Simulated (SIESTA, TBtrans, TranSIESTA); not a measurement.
# Ni(111) with the stacking steps - -: electron transport, part 3 of 5

A study of how the conductance of Ni(111) with the stacking steps - - changes with the level of theory. The current runs along the third cell vector; the first and last atoms are layers of the leads.

SIESTA 5.4.2, TranSIESTA 5.4.2 and TBtrans 5.4.2; PBE, numerical atomic orbitals (DZP), PseudoDojo norm-conserving files converted to PSML; other levels are named step by step (the session's first sound run).

So far. Step 2 (One principal layer of the lead): SIESTA lists orbital radii in bohr. The longest on the lead's atoms, 6.17 bohr, is 3.26 Å, so two such orbitals overlap up to 6.53 Å; the nearest atoms of layers two apart are 14.30 Å apart. The projectors of the pseudopotentials let the Hamiltonian reach a little farther than the overlap. Step 3 (The junction at zero bias, case PBE, DZP): The open region is not held to a fixed charge; it ends 7.8e-5 electron under neutrality, which is small.

### Step 4. T(E) at 0 V, case PBE, DZP

This step: PBE, numerical atomic orbitals (DZP), PseudoDojo norm-conserving files converted to PSML; open system by non-equilibrium Green functions (TBtrans 5.4.2).

T(E) comes from the Green function of the saved Hamiltonian with both leads attached, energy by energy.

Input file TBT.fdf:

```
TS.Voltage 0 eV
%block TBT.k
  20 0 0 0.0
  0 20 0 0.0
  0 0 1 0.0
%endblock TBT.k
%block TBT.Contour.line
  from -1.02 eV to 1.02 eV
  delta 0.04 eV
  method mid-rule
%endblock TBT.Contour.line
TBT.T.Bulk true
TBT.DOS.Gf true
TBT.T.Eig 0
TBT.Elecs.Eta 0.0001 eV
%include DEV.fdf
```

Run with:

```sh
$ OMP_NUM_THREADS=1 mpirun -n 8 tbtrans TBT.fdf > dzp.tbt0.out
```

Output:

```text
[set-up: chosen lines alone; mixer, timer, moment and ruler lines and repeats of a warning are left out throughout]
                           *  WELCOME TO TBtrans  *
reinit: Reading from file TBT.fdf
reinit: System Label: DEV
tbt: Number of transport k-points = 202
tbt: Electronic temperature (reference)             =  300.0000 K
tbt: No applied bias
tbt:           >> Electrodes <<
tbt: >> Left
tbt:   Chemical shift                               =    0.000000 eV
tbt:   Electronic temperature                       =  300.000000 K
tbt:   Electrode self-energy imaginary Eta          =  0.1000E-03 eV
tbt: >> Right
tbt:   Chemical shift                               =    0.000000 eV
tbt:   Electronic temperature                       =  300.000000 K
tbt:   Electrode self-energy imaginary Eta          =  0.1000E-03 eV
ts:              >> TBtrans contour <<
 Left principal cell is perfect!
 Right principal cell is perfect!
Region (10): [A]-device
  [ 7 -- 16 ]
  [ 1 -- 6 ]
  [ 7 -- 9 ]
  [ 17 -- 22 ]
  [ 14 -- 16 ]
Region (5): [TRI] device region
tbt: [memory] sum of electrode and sparse: 8.334 MB
tbt: Estimated file size of DEV.TBT_UP.nc: 16.557 MB
[...]
Currents (ensure entire Fermi function window):
Left -> Right, V [V] / I [A]:  0.00000     V /  0.00000     A
Left -> Right, V [V] / P [W]:  0.00000     V /  0.00000     W
[...]
tbt: Estimated file size of DEV.TBT_DN.nc: 16.557 MB
[...]
Currents (ensure entire Fermi function window):
Left -> Right, V [V] / I [A]:  0.00000     V /  0.00000     A
Left -> Right, V [V] / P [W]:  0.00000     V /  0.00000     W
```

Wall time 11 min (8 MPI ranks of Arm Neoverse N1, shared host); peak memory 0.5 GiB.

Numbers from this step:

- transmission at the Fermi level, spin up: 0.5893
- transmission at the Fermi level, spin down: 1.545
- open channels, spin up: 0.6520
- open channels, spin down: 1.828
- conductance: 1.040 G₀
- junction conductance: 1.50e15 S/m²

Each spin. Transmission against energy, zero at the Fermi level:

```csv
energy (eV),up,down
-1.000,1.41,0.826
-0.920,1.62,0.881
-0.800,1.67,1.02
-0.720,1.33,1.03
-0.600,0.513,1.03
-0.520,0.453,1.11
-0.400,0.508,1.05
-0.320,0.545,1.08
-0.200,0.558,1.31
-0.120,0.563,1.36
0.000,0.589,1.54
0.120,0.646,1.22
0.200,0.672,0.898
0.320,0.670,0.626
0.400,0.671,0.549
0.480,0.675,0.564
0.600,0.688,0.574
0.720,0.715,0.603
0.800,0.723,0.620
0.880,0.773,0.666
1.000,0.753,0.667
```

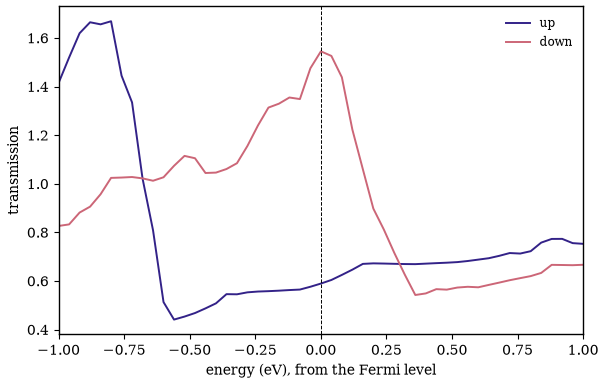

Transmission, plotted against energy.

At the mean Fermi level; k in fractions of b1, b2. Transmission by k, spin up, the first 40 of 202 rows:

```csv
k1,k2,weight,t
-0.45,3.25e-17,0.005,0.7261
-0.4,9.44e-18,0.005,0.6168
-0.35,2.17e-17,0.005,0.9961
-0.3,-1.76e-18,0.005,0.9999
-0.25,1.02e-17,0.005,0.9997
-0.2,4.72e-18,0.005,0.9998
-0.15,-8.79e-19,0.005,0.9999
-0.1,2.36e-18,0.005,0.9999
-0.05,1.18e-18,0.005,0.9973
0,0,0.0025,1.91e-11
0.5,-2.03e-17,0.0025,0.62
-0.45,0.05,0.005,0.2219
-0.4,0.05,0.005,0.7744
-0.35,0.05,0.005,0.9753
-0.3,0.05,0.005,0.9998
-0.25,0.05,0.005,0.9985
-0.2,0.05,0.005,0.9987
-0.15,0.05,0.005,0.9994
-0.1,0.05,0.005,0.9999
-0.05,0.05,0.005,0.9998
0,0.05,0.005,0.9973
0.05,0.05,0.005,0.9973
0.1,0.05,0.005,0.9998
0.15,0.05,0.005,0.9999
0.2,0.05,0.005,0.9995
0.25,0.05,0.005,0.9987
0.3,0.05,0.005,0.9985
0.35,0.05,0.005,0.9999
0.4,0.05,0.005,0.9752
0.45,0.05,0.005,0.7735
0.5,0.05,0.005,0.2213
-0.45,0.1,0.005,9.13e-13
-0.4,0.1,0.005,5.28e-12
-0.35,0.1,0.005,0.4468
-0.3,0.1,0.005,0.9988
-0.25,0.1,0.005,0.9919
-0.2,0.1,0.005,0.9918
-0.15,0.1,0.005,0.9959
-0.1,0.1,0.005,0.9992
-0.05,0.1,0.005,0.9999
```

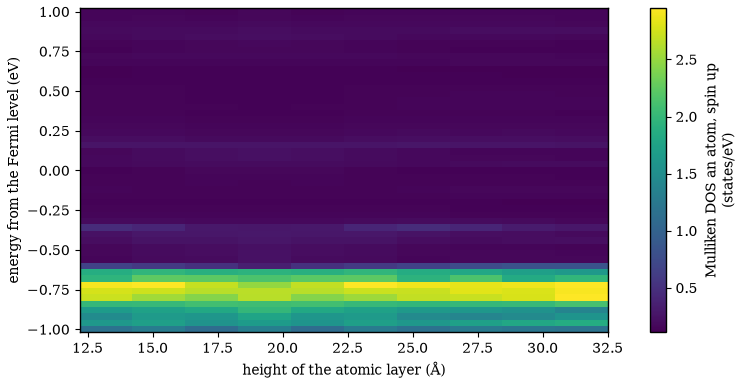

Mulliken DOS an atom, spin up over height of the atomic layer and energy from the Fermi level.

At the mean Fermi level; k in fractions of b1, b2. Transmission by k, spin down, the first 40 of 202 rows:

```csv
k1,k2,weight,t
-0.45,3.25e-17,0.005,1.928
-0.4,9.44e-18,0.005,2.352
-0.35,2.17e-17,0.005,1.664
-0.3,-1.76e-18,0.005,1.984
-0.25,1.02e-17,0.005,1.994
-0.2,4.72e-18,0.005,1.988
-0.15,-8.79e-19,0.005,1.968
-0.1,2.36e-18,0.005,1.938
-0.05,1.18e-18,0.005,1.938
0,0,0.0025,1.883
0.5,-2.03e-17,0.0025,1.973
-0.45,0.05,0.005,1.423
-0.4,0.05,0.005,1.213
-0.35,0.05,0.005,1.784
-0.3,0.05,0.005,1.993
-0.25,0.05,0.005,1.914
-0.2,0.05,0.005,1.894
-0.15,0.05,0.005,1.859
-0.1,0.05,0.005,1.838
-0.05,0.05,0.005,1.879
0,0.05,0.005,1.938
0.05,0.05,0.005,1.939
0.1,0.05,0.005,1.88
0.15,0.05,0.005,1.839
0.2,0.05,0.005,1.86
0.25,0.05,0.005,1.895
0.3,0.05,0.005,1.915
0.35,0.05,0.005,2.012
0.4,0.05,0.005,1.786
0.45,0.05,0.005,1.208
0.5,0.05,0.005,1.422
-0.45,0.1,0.005,2.08e-7
-0.4,0.1,0.005,0.08139
-0.35,0.1,0.005,0.9981
-0.3,0.1,0.005,1.979
-0.25,0.1,0.005,2.595
-0.2,0.1,0.005,1.713
-0.15,0.1,0.005,1.68
-0.1,0.1,0.005,1.713
-0.05,0.1,0.005,1.838
```

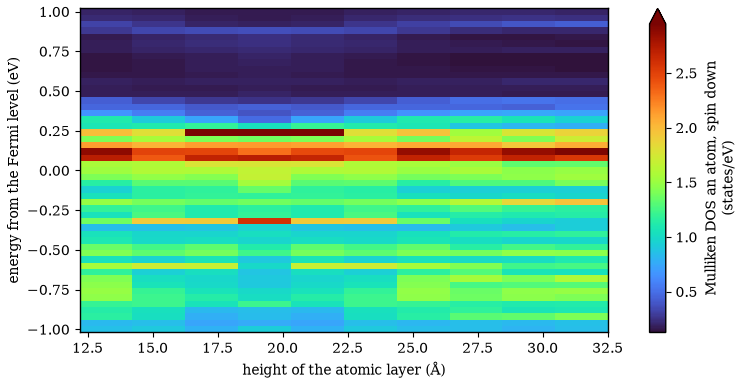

Mulliken DOS an atom, spin down over height of the atomic layer and energy from the Fermi level.

Each spin. The open channels of the lead by energy, zero at the Fermi level:

```csv
energy (eV),up,down
-1.000,1.72,1.36
-0.920,1.88,1.54
-0.800,2.21,1.59
-0.720,1.91,1.60
-0.600,0.645,1.47
-0.520,0.517,1.57
-0.400,0.577,1.49
-0.320,0.592,1.38
-0.200,0.592,1.69
-0.120,0.622,1.56
0.000,0.652,1.83
0.120,0.682,1.82
0.200,0.697,1.32
0.320,0.697,0.994
0.400,0.727,0.681
0.480,0.727,0.637
0.600,0.727,0.637
0.720,0.772,0.641
0.800,0.759,0.667
0.880,0.802,0.697
1.000,0.787,0.727
```

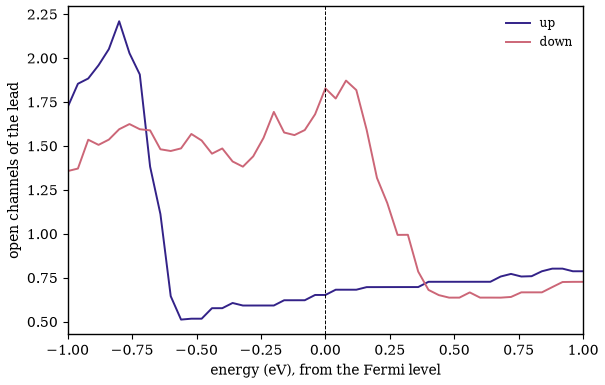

Open channels of the lead against energy.

Each spin; device region. Table of density of states by energy, zero at the Fermi level; read off at these points; values in states/eV:

```csv
energy (eV),up,down
-1.000,12.1,8.52
-0.880,16.9,10.2
-0.760,27.4,12.8
-0.720,28.3,11.7
-0.640,18.5,10.6
-0.520,1.78,13.8
-0.400,2.49,10.4
-0.280,1.43,11.4
-0.160,1.38,10.9
-0.040,1.38,14.7
0.000,1.37,15.6
0.040,1.84,15.8
0.160,2.58,20.8
0.280,1.52,10.3
0.400,1.40,4.52
0.520,1.32,1.73
0.640,1.18,1.56
0.760,1.40,1.95
0.880,1.94,2.92
1.000,1.45,1.87
```

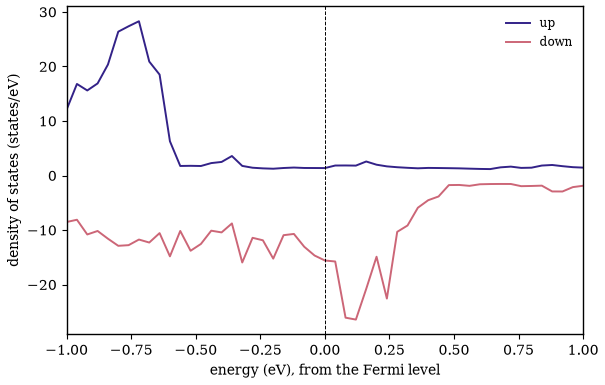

Density of states, plotted against energy. Down spins are drawn negative.

The conductance is 1.04 G0. By hand: With G0 = 2e²/h = 77.48 µS, G = 1.04 × 77.48 µS = 80.6 µS, a resistance of 12.4 kΩ a cell. Per area that is a resistance of 6.7e-4 Ω µm².

### Step 5. Self-consistent junction, 0 V, case energy shift 0.02 Ry

This step: PBE, numerical atomic orbitals (DZP), PseudoDojo norm-conserving files converted to PSML; open system by non-equilibrium Green functions (TranSIESTA 5.4.2).

Changed here: energy shift 0.02 Ry. The energy shift sets how far the orbitals reach: a smaller one gives longer tails, which matter for tunnelling. The electrode was run again at this level first.

Input file DEV.fdf:

```
SystemLabel DEV
NumberOfAtoms 22
NumberOfSpecies 1
%block ChemicalSpeciesLabel
  1 28 Ni
%endblock ChemicalSpeciesLabel
LatticeConstant 1.0 Ang
%block LatticeVectors
  2.489016 0.000000 0.000000
  1.244508 2.155551 0.000000
  0.000000 0.000000 44.710005
%endblock LatticeVectors
AtomicCoordinatesFormat Ang
%block AtomicCoordinatesAndAtomicSpecies
  0.000000 0.000000 1.016136 1
  1.244508 0.718517 3.048409 1
  2.489016 1.437034 5.080682 1
  0.000000 0.000000 7.112955 1
  1.244508 0.718517 9.145228 1
  2.489016 1.437034 11.177501 1
  0.000000 0.000000 13.209774 1
  1.244508 0.718517 15.242047 1
  2.489016 1.437034 17.274320 1
  1.244508 0.718517 19.306593 1
  0.000000 0.000000 21.338866 1
  1.244508 0.718517 23.371139 1
  2.489016 1.437034 25.403412 1
  0.000000 0.000000 27.435685 1
  1.244508 0.718517 29.467958 1
  2.489016 1.437034 31.500231 1
  0.000000 0.000000 33.532504 1
  1.244508 0.718517 35.564777 1
  2.489016 1.437034 37.597050 1
  0.000000 0.000000 39.629322 1
  1.244508 0.718517 41.661595 1
  2.489016 1.437034 43.693868 1
%endblock AtomicCoordinatesAndAtomicSpecies
%block DM.InitSpin
  1 0.70
  2 0.70
  3 0.70
  4 0.70
  5 0.70
  6 0.70
  7 0.70
  8 0.70
  9 0.70
  10 0.70
  11 0.70
  12 0.70
  13 0.70
  14 0.70
  15 0.70
  16 0.70
  17 0.70
  18 0.70
  19 0.70
  20 0.70
  21 0.70
  22 0.70
%endblock DM.InitSpin
XC.Functional GGA
XC.Authors PBE
PAO.BasisSize DZP
PAO.EnergyShift 0.02 Ry
PAO.SplitNorm 0.15
Mesh.Cutoff 300 Ry
ElectronicTemperature 300 K
Spin polarized
MaxSCFIterations 200
SCF.MustConverge true
SCF.DM.Tolerance 0.002
SCF.H.Tolerance 0.03 eV
TS.SCF.DM.Tolerance 0.0001
TS.SCF.H.Tolerance 2.205e-04 Ry
SCF.Mixer.Method Pulay
SCF.Mixer.Weight 0.05
SCF.Mixer.History 10
WriteMullikenPop 1
%block kgrid.MonkhorstPack
  10 0 0 0.0
  0 10 0 0.0
  0 0 2 0.0
%endblock kgrid.MonkhorstPack
%block TS.Elecs
  Left
  Right
%endblock TS.Elecs
%block TS.Elec.Left
  HS ELEC.TSHS
  DM-init bulk
  chemical-potential Left
  semi-inf-direction -A3
  electrode-position 1
  bulk true
  Eta 0.0001 eV
  Out-of-core true
  tbt.Out-of-core false
%endblock TS.Elec.Left
%block TS.Elec.Right
  HS ELEC.TSHS
  DM-init bulk
  chemical-potential Right
  semi-inf-direction +A3
  electrode-position end -1
  bulk true
  Eta 0.0001 eV
  Out-of-core true
  tbt.Out-of-core false
%endblock TS.Elec.Right
%block TS.ChemPots
  Left
  Right
%endblock TS.ChemPots
%block TS.ChemPot.Left
  mu V/2
  contour.eq
    begin
      C-Left
      T-Left
    end
%endblock TS.ChemPot.Left
%block TS.Contour.C-Left
  part circle
  from -130.0 eV + V/2 to -10 kT + V/2
  points 40
  method g-legendre
%endblock TS.Contour.C-Left
%block TS.Contour.T-Left
  part tail
  from prev to inf
  points 10
  method g-fermi
%endblock TS.Contour.T-Left
%block TS.ChemPot.Right
  mu -V/2
  contour.eq
    begin
      C-Right
      T-Right
    end
%endblock TS.ChemPot.Right
%block TS.Contour.C-Right
  part circle
  from -130.0 eV - V/2 to -10 kT - V/2
  points 40
  method g-legendre
%endblock TS.Contour.C-Right
%block TS.Contour.T-Right
  part tail
  from prev to inf
  points 10
  method g-fermi
%endblock TS.Contour.T-Right
TS.Elecs.Neglect.Principal true
TS.Contours.Eq.Pole 2.5 eV
%block TS.Contours.nEq
  neq
%endblock TS.Contours.nEq
%block TS.Contour.nEq.neq
  part line
  from -|V|/2 - 5 kT to |V|/2 + 5 kT
  delta 0.02 eV
  method mid-rule
%endblock TS.Contour.nEq.neq
Diag.ParallelOverK true
SaveElectrostaticPotential true
DM.UseSaveDM true
SolutionMethod transiesta
TS.Voltage 0 eV
TS.SCF.dQ.Converge false
TS.Contours.nEq.Eta 0.005 eV
```

Run with:

```sh
$ OMP_NUM_THREADS=1 mpirun -n 8 siesta DEV.fdf > short.scf0.out
```

Output:

```text
[...]
initatomlists: Number of atoms, orbitals, and projectors:     22   418   396
siesta: k-grid: Number of k-points = 116
ts: Voltage                                         =    0.0000 Volts
Attempting to read DM, EDM from TSDE file... Failed...
Attempting to read DM from file... Failed...
InitMesh: MESH = 24 x 24 x 480 = 276480
[...]
iscf     Eharris(eV)        E_KS(eV)     FreeEng(eV)     dDmax    Ef(eV) dHmax(eV)
[...]
ts-scf:   34  -117577.101454  -117577.100499  -117577.100499  0.000234 -3.352333  0.005014
[...]
ts-scf:   36  -117577.099796  -117577.099877  -117577.099877  0.000217 -3.352333  0.001568
ts-q:   180.108   108.108    -0.108   108.108    -0.108 -0.196E-04  0.155E+02
ts-scf:   37  -117577.099661  -117577.099766  -117577.099766  0.000025 -3.352333  0.001553
[...]
SCF Convergence by DM+H criterion
max |DM_out - DM_in|         :     0.0000251141
max |H_out - H_in|      (eV) :     0.0015533582
     Q(TS) - Q(dev)          :    -0.0000195608
SCF cycle converged after 37 iterations
Total charge                  [Q]  :    205.73470    190.26528    395.99998
Excess charge                [dQ]  : -1.95608E-05
siesta:         Total = -100395.921683
siesta:         Fermi =      -3.352333
Job completed
```

Elapsed: 25 min, on 8 MPI ranks; peak memory 1.6 GiB.

Mulliken moment by atom:

```csv
atom,Mulliken moment (μB)
Ni1,0.706
Ni2,0.705
Ni3,0.706
Ni4,0.706
Ni5,0.705
Ni6,0.706
Ni7,0.706
Ni8,0.696
Ni9,0.699
Ni10,0.688
Ni11,0.700
Ni12,0.696
Ni13,0.706
Ni14,0.704
Ni15,0.704
Ni16,0.704
Ni17,0.706
Ni18,0.705
Ni19,0.706
Ni20,0.706
Ni21,0.705
Ni22,0.706
```

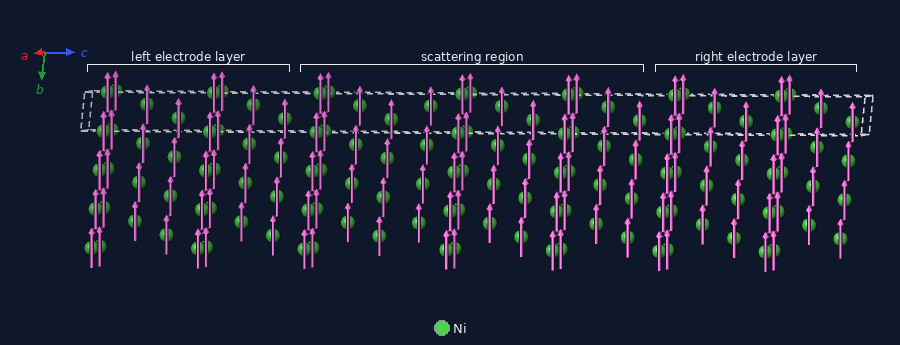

Mulliken moment as arrows, the longest 0.706 μB. Up and down stand for the sign. Arrows give size and sign along the axis of quantisation, drawn up and down the page. 1×4×1 cells are drawn. Some periodic images of atoms are drawn too.

The open region is not held to a fixed charge; it ends 2.0e-5 electron under neutrality, which is small.

### Step 6. T(E) at 0 V, case energy shift 0.02 Ry

This step: PBE, numerical atomic orbitals (DZP), PseudoDojo norm-conserving files converted to PSML; open system by non-equilibrium Green functions (TBtrans 5.4.2).

TBT.fdf is that of step 4.

Run with:

```sh
$ OMP_NUM_THREADS=1 mpirun -n 8 tbtrans TBT.fdf > short.tbt0.out
```

Output:

```text
[set-up: chosen lines alone; mixer, timer, moment and ruler lines and repeats of a warning are left out throughout]
                           *  WELCOME TO TBtrans  *
reinit: Reading from file TBT.fdf
reinit: System Label: DEV
tbt: Number of transport k-points = 202
tbt: Electronic temperature (reference)             =  300.0000 K
tbt: No applied bias
tbt:           >> Electrodes <<
tbt: >> Left
tbt:   Chemical shift                               =    0.000000 eV
tbt:   Electronic temperature                       =  300.000000 K
[...]
Left principal cell is perfect!
 Right principal cell is perfect!
Region (10): [A]-device
  [ 7 -- 16 ]
  [ 1 -- 6 ]
  [ 7 -- 8 ]
  [ 17 -- 22 ]
  [ 15 -- 16 ]
Region (6): [TRI] device region
tbt: [memory] sum of electrode and sparse: 6.779 MB
tbt: Estimated file size of DEV.TBT_UP.nc: 16.557 MB
[...]
Currents (ensure entire Fermi function window):
Left -> Right, V [V] / I [A]:  0.00000     V /  0.00000     A
Left -> Right, V [V] / P [W]:  0.00000     V /  0.00000     W
[...]
tbt: Estimated file size of DEV.TBT_DN.nc: 16.557 MB
[...]
Currents (ensure entire Fermi function window):
Left -> Right, V [V] / I [A]:  0.00000     V /  0.00000     A
Left -> Right, V [V] / P [W]:  0.00000     V /  0.00000     W
```

Run time: 11 min. Hardware: 8 MPI ranks; peak memory 0.47 GiB.

Each spin. The transmission by energy, zero at the Fermi level:

```csv
energy (eV),up,down
-1.000,1.40,0.774
-0.880,1.68,0.826
-0.760,1.41,0.980
-0.640,0.569,0.960
-0.520,0.467,1.06
-0.400,0.528,1.03
-0.280,0.556,1.07
-0.160,0.562,1.32
-0.040,0.592,1.45
0.000,0.606,1.51
0.040,0.610,1.44
0.160,0.674,0.969
0.280,0.668,0.655
0.400,0.673,0.559
0.520,0.682,0.581
0.640,0.692,0.591
0.760,0.745,0.615
0.880,0.753,0.667
1.000,0.746,0.670
```

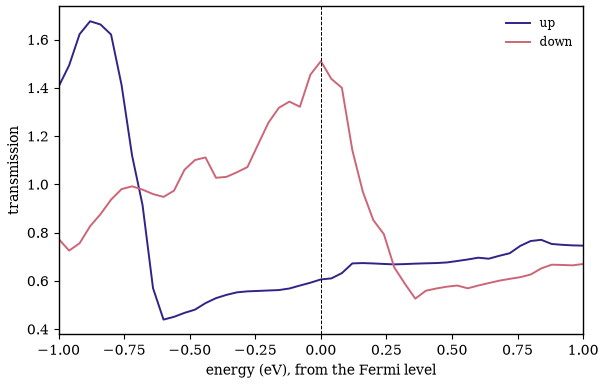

Transmission, plotted against energy.

The conductance is 1.02 G0, 1.5 % under that of the case PBE, DZP. Per area that is a resistance of 6.8e-4 Ω µm².

### Step 7. Self-consistent junction, 0 V, case functional LDA

This step: LDA, numerical atomic orbitals (DZP), PseudoDojo norm-conserving files converted to PSML; open system by non-equilibrium Green functions (TranSIESTA 5.4.2).

Changed here: functional LDA. The functional moves the levels of the channel against the Fermi level. The electrode was run again at this level first.

DEV.fdf, as its differences from that of step 5:

```diff
@@ -61,6 +61,6 @@
 %endblock DM.InitSpin
-XC.Functional GGA
-XC.Authors PBE
+XC.Functional LDA
+XC.Authors PW92
 PAO.BasisSize DZP
-PAO.EnergyShift 0.02 Ry
+PAO.EnergyShift 0.01 Ry
 PAO.SplitNorm 0.15
```

Run with:

```sh
$ OMP_NUM_THREADS=1 mpirun -n 8 siesta DEV.fdf > lda.scf0.out
```

Output:

```text
[...]
initatomlists: Number of atoms, orbitals, and projectors:     22   418   396
siesta: k-grid: Number of k-points = 116
ts: Voltage                                         =    0.0000 Volts
Attempting to read DM, EDM from TSDE file... Failed...
Attempting to read DM from file... Failed...
InitMesh: MESH = 24 x 24 x 480 = 276480
[...]
iscf     Eharris(eV)        E_KS(eV)     FreeEng(eV)     dDmax    Ef(eV) dHmax(eV)
[...]
ts-scf:   47  -117361.613208  -117361.613449  -117361.613449  0.000159 -4.719331  0.002125
[...]
ts-scf:   49  -117361.613307  -117361.613652  -117361.613652  0.000129 -4.719331  0.001491
ts-q:   179.878   107.878     0.122   107.878     0.122 -0.597E-04  0.148E+02
ts-scf:   50  -117361.613995  -117361.613821  -117361.613821  0.000078 -4.719331  0.000358
[...]
SCF Convergence by DM+H criterion
max |DM_out - DM_in|         :     0.0000779709
max |H_out - H_in|      (eV) :     0.0003582037
     Q(TS) - Q(dev)          :    -0.0000597059
SCF cycle converged after 50 iterations
Total charge                  [Q]  :    205.38760    190.61234    395.99994
Excess charge                [dQ]  : -5.97059E-05
siesta:         Total = -100344.194326
siesta:         Fermi =      -4.719331
Job completed
```

It took 41 min on 8 MPI ranks; peak memory 1.7 GiB.

Mulliken moment by atom:

```csv
atom,Mulliken moment (μB)
Ni1,0.672
Ni2,0.672
Ni3,0.672
Ni4,0.672
Ni5,0.672
Ni6,0.672
Ni7,0.674
Ni8,0.668
Ni9,0.675
Ni10,0.662
Ni11,0.675
Ni12,0.668
Ni13,0.674
Ni14,0.674
Ni15,0.672
Ni16,0.672
Ni17,0.672
Ni18,0.672
Ni19,0.672
Ni20,0.672
Ni21,0.672
Ni22,0.672
```

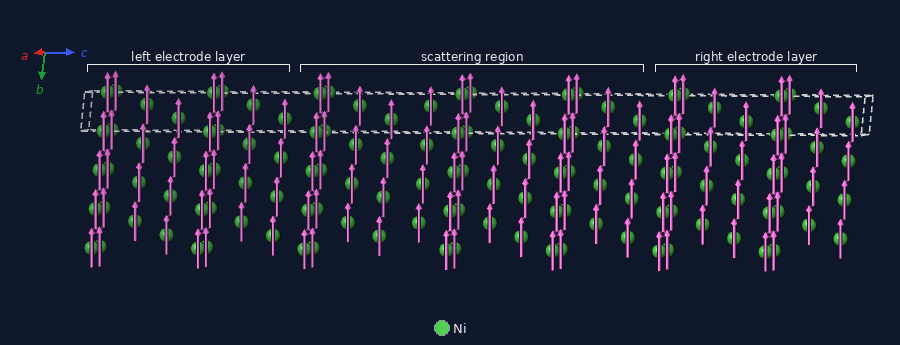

Mulliken moment as arrows, the longest 0.675 μB. Up and down stand for the sign. Arrows give size and sign along the axis of quantisation, drawn up and down the page. 1×4×1 cells are drawn. Some periodic images of atoms are drawn too.

The open region is not held to a fixed charge; it ends 6.0e-5 electron under neutrality, which is small.

[end of part 3 of 5]

[Logs are printed without paths, hosts, clocks, repeated set-up lines and the standing remarks that a program may print on its own settings, such as how far it seeks lower states.]

[Hosts, paths, dates, database ids (printed as entryN), source tags and the programs' standing remarks are cut or masked in the printed files.]

[The hand estimate by Mott's formula is printed only where it lies within 25 % of the full integral.]
